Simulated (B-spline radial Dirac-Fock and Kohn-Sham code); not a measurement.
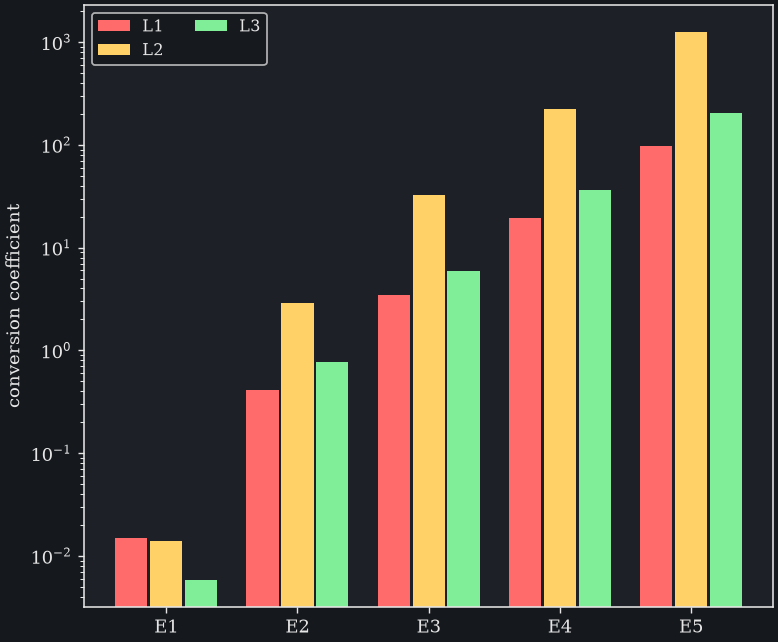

Internal conversion coefficients by shell for electric multipoles at a transition energy of 200 keV (K and L shells). System: livermorium (Z = 116). Method: a Dirac–Hartree–Slater potential of the neutral atom, no hole, surface-current nucleus (computed with a radial B-spline solver).

The shells shown sum to 0.0347 (E1), 4.07 (E2), 42.1 (E3), 278 (E4), 1540 (E5). The largest bar is L1 for E1, L2 for E2, L2 for E3, L2 for E4, L2 for E5. The K shell is closed at this energy.
